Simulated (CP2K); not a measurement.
# CH7BSi (SMILES B[SiH2]C): AM1

What is the energy difference between two shapes of CH7BSi at AM1? 

The results are computed with CP2K 2026.2.

1 further run of the same task is left out (it didn't finish).

## Step 1: The system as given

The species is CH7BSi (10 atoms), meant as a singlet with charge 0. SMILES: `B[SiH2]C`. The shape is that of a GFN2-xTB optimisation.

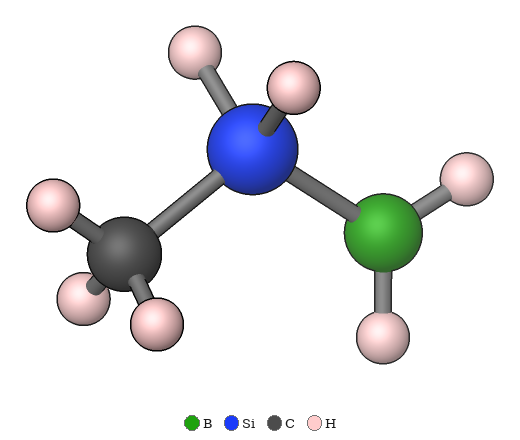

Viewed from a chosen angle; boron green, silicon blue, carbon dark grey, hydrogen pink.

## Step 2: Energy and gradient at AM1

molecule.xyz reads:

```xyz
10

B     -1.269670     0.479590    -1.245030
Si     0.223490     0.676900     0.009260
C      0.703610    -0.951290     0.880210
H     -1.788410    -0.548980    -1.451590
H     -1.688490     1.401930    -1.830910
H     -0.044760     1.647610     1.091580
H      1.460670     1.169920    -0.632910
H      1.006220    -1.708340     0.161270
H      1.528490    -0.810570     1.571900
H     -0.131150    -1.356780     1.446210
```

gas.inp reads:

```
&force_eval
 method QUICKSTEP
 &dft
  &qs
   method AM1
   eps_default 1.0E-10
   &se
    &coulomb
     cutoff [angstrom] 50
     rc_range [angstrom] 0
    &end
    &exchange
     cutoff [angstrom] 50
     rc_range [angstrom] 0
    &end
   &end
  &end
  &poisson
   periodic NONE
   poisson_solver ANALYTIC
  &end
  &scf
   scf_guess ATOMIC
   eps_scf 1.0E-06
   max_scf 40
   &ot
    minimizer CG
    preconditioner FULL_ALL
   &end
   &outer_scf
    eps_scf 1.0E-06
    max_scf 5
   &end
  &end
  &print
   &moments
    periodic F
    reference COM
    max_moment 1
   &end
   &mo_cubes
    nlumo 3
    nhomo -1
    write_cube F
   &end
   &hirshfeld OFF
   &end
  &end
 &end
 &subsys
  &cell
   abc 15.3 15.4 15.4
   periodic NONE
  &end
  &topology
   coord_file_name molecule.xyz
   coord_file_format XYZ
   &center_coordinates
   &end
  &end
 &end
 &print
  &forces ON
  &end
 &end
&end
&global
 project gas
 run_type ENERGY_FORCE
 print_level MEDIUM
&end
```

Started as:

```
$ OMP_NUM_THREADS=1 cp2k.psmp gas.inp > gas.out
```

Output, shortened:

```text
CP2K| version string:                                       CP2K version 2026.2
[...]
 GLOBAL| Method name                                                        CP2K
[...]
 GLOBAL| Run type                                                   ENERGY_FORCE
[...]
                             - Atoms:                                         10
[...]
                             - Spherical basis functions:                     19
[...]
 Number of electrons:                                                         18
[...]
     1 OT CG       0.15E+00    0.0     0.38068815       -10.5580450266 -1.06E+01
[...]
     5 OT CG       0.47E+00    0.0     0.00000040       -13.8291413429 -7.24E-11
  *** SCF run converged in     5 steps ***
  Core-core repulsion energy [eV]:                            786.55189429663290
  Core Hamiltonian energy [eV]:                              -534.26953186966773
  Two-electron integral energy [eV]:                        -1257.18487183167940
  Electronic energy [eV]:                                   -1162.86196778550743
  Total energy [eV]:                                         -376.31007348887459
  Atomic reference energy [eV]:                               377.12051921201208
  Heat of formation [kcal/mol]:                                18.68932384432220
[...]
 SE_DIPOLE| Moment [Debye]          0.09370420       0.08853803       0.06415859
 SE_DIPOLE| Derivative [a.u.]       0.00000000       0.00000000       0.00000000
 *** WARNING in qs_scf_post_se.F:140 :: Printing of MO cube files not ***
 *** implemented for Semi-Empirical method.                           ***
 ENERGY| Total FORCE_EVAL ( QS ) energy [hartree]            -13.829141342929645
 FORCES| Atomic forces [hartree/bohr]
 FORCES|   Atom     x               y               z               |f|
 FORCES|      1  3.18075850E-02  5.92051514E-03  2.62809327E-02   4.16828788E-02
 FORCES|      2 -6.60991840E-03 -1.53336274E-02 -1.61805968E-03   1.67758537E-02
 FORCES|      3 -1.02545160E-02  2.39546308E-02 -1.56210595E-02   3.03808646E-02
 FORCES|      4 -5.35554977E-03 -1.34185002E-02 -1.46096276E-03   1.45214487E-02
 FORCES|      5 -4.76563531E-03  1.24232009E-02 -7.15153338E-03   1.51060131E-02
 FORCES|      6 -3.30565218E-03 -1.84906652E-03 -4.68352114E-03   6.02343370E-03
 FORCES|      7 -5.51045907E-03 -1.15919183E-03 -2.15339914E-03   6.02876544E-03
 FORCES|      8  5.08475460E-03 -1.15908573E-02 -1.42971909E-02   1.90948257E-02
 FORCES|      9  1.47398383E-02  6.16085721E-03  1.13611667E-02   1.96034462E-02
 FORCES|     10 -1.58304471E-02 -5.10796077E-03  9.34362707E-03   1.90787234E-02
 FORCES| Sum     1.24900090E-16  1.04083409E-16  8.32667268E-17
 FORCES| Total atomic force                                       1.82665641E-16
[...]
```

Wall time 1.1 s (1 thread of Arm Neoverse N1, shared host); peak memory 0.14 GiB.

## Step 3: The distorted shape, same level

molecule.xyz reads:

```xyz
10

B     -1.376858     0.486897    -1.284406
Si     0.164052     0.651279    -0.060902
C      0.701324    -0.917057     0.801506
H     -1.750712    -0.536199    -1.454221
H     -1.605043     1.423054    -1.767737
H     -0.175990     1.564205     1.005427
H      1.585941     1.131708    -0.813881
H      0.990363    -1.724467     0.157327
H      1.592623    -0.740141     1.453802
H     -0.122512    -1.509268     1.528473
```

molecule.inp reads:

```
&FORCE_EVAL
  METHOD Quickstep
  &DFT
    &QS
      METHOD AM1
      EPS_DEFAULT 1.0E-10
      &SE
        &COULOMB
          CUTOFF [angstrom] 50
          RC_RANGE [angstrom] 0
        &END COULOMB
        &EXCHANGE
          CUTOFF [angstrom] 50
          RC_RANGE [angstrom] 0
        &END EXCHANGE
      &END SE
    &END QS
    &POISSON
      PERIODIC NONE
      POISSON_SOLVER ANALYTIC
    &END POISSON
    ! self-consistent field
    &SCF
      SCF_GUESS ATOMIC
      EPS_SCF 1.0E-06
      MAX_SCF 40
      &OT
        MINIMIZER CG
        PRECONDITIONER FULL_ALL
      &END OT
      &OUTER_SCF
        EPS_SCF 1.0E-06
        MAX_SCF 5
      &END OUTER_SCF
    &END SCF
    &PRINT
      &MOMENTS
        PERIODIC F
        REFERENCE COM
        MAX_MOMENT 1
      &END MOMENTS
      &MO_CUBES
        NLUMO 3
        NHOMO -1
        WRITE_CUBE F
      &END MO_CUBES
      &HIRSHFELD OFF
      &END HIRSHFELD
    &END PRINT
  &END DFT
  &SUBSYS
    &CELL
      ABC 15.3 15.3 15.3
      PERIODIC NONE
    &END CELL
    &TOPOLOGY
      COORD_FILE_NAME molecule.xyz
      COORD_FILE_FORMAT XYZ
      &CENTER_COORDINATES
      &END CENTER_COORDINATES
    &END TOPOLOGY
  &END SUBSYS
  ! extra output
  &PRINT
    &FORCES ON
    &END FORCES
  &END PRINT
&END FORCE_EVAL

&GLOBAL
  PROJECT molecule
  RUN_TYPE ENERGY_FORCE
  PRINT_LEVEL MEDIUM
&END GLOBAL
```

Started as:

```
$ OMP_NUM_THREADS=1 cp2k.psmp molecule.inp > molecule.out
```

Output, shortened:

```text
CP2K| version string:                                       CP2K version 2026.2
[...]
 GLOBAL| Method name                                                        CP2K
[...]
 GLOBAL| Run type                                                   ENERGY_FORCE
[...]
                             - Atoms:                                         10
[...]
                             - Spherical basis functions:                     19
[...]
 Number of electrons:                                                         18
[...]
     1 OT CG       0.15E+00    0.0     0.38855104       -10.5397660678 -1.05E+01
[...]
     4 OT CG       0.45E+00    0.0     0.00000076       -13.7887455728 -2.57E-10
  *** SCF run converged in     4 steps ***
  Core-core repulsion energy [eV]:                            783.68134562255079
  Core Hamiltonian energy [eV]:                              -534.71273352552294
  Two-electron integral energy [eV]:                        -1248.35892155552688
  Electronic energy [eV]:                                   -1158.89219430328649
  Total energy [eV]:                                         -375.21084868073564
  Atomic reference energy [eV]:                               377.12051921201208
  Heat of formation [kcal/mol]:                                44.03805211879598
[...]
 SE_DIPOLE| Moment [Debye]          0.67157675       0.08653718       0.46290758
 SE_DIPOLE| Derivative [a.u.]       0.00000000       0.00000000       0.00000000
 *** WARNING in qs_scf_post_se.F:140 :: Printing of MO cube files not ***
 *** implemented for Semi-Empirical method.                           ***
 ENERGY| Total FORCE_EVAL ( QS ) energy [hartree]            -13.788745572781533
[...]
```

Run time: 1.1 s. Hardware: 1 thread of Arm Neoverse N1, shared host; peak memory 0.14 GiB.

## Step 4: Summary of results

Level: AM1.

| quantity | value |
| --- | --- |
| first shape: total energy | -13.82914 Eh |
| first shape: dipole moment | 0.14 D |
| first shape: heat of formation at this unrelaxed shape | 18.7 kcal/mol |
| first shape: largest force on an atom | 2.143 eV/Å |
| distorted shape: total energy | -13.78875 Eh |
| distorted shape: dipole moment | 0.82 D |
| distorted shape: heat of formation at this unrelaxed shape | 44.0 kcal/mol |
| distorted shape: largest force on an atom | 5.509 eV/Å |
| energy change with the atoms displaced | 1.099 eV |

In words: With the atoms displaced the energy rises by 1.10 eV (106 kJ/mol). The first shape isn't relaxed at this level, so the change isn't measured from a minimum. The largest force (first shape) is 2.14 eV/Å: the shape isn't a stationary point for this species at this level.
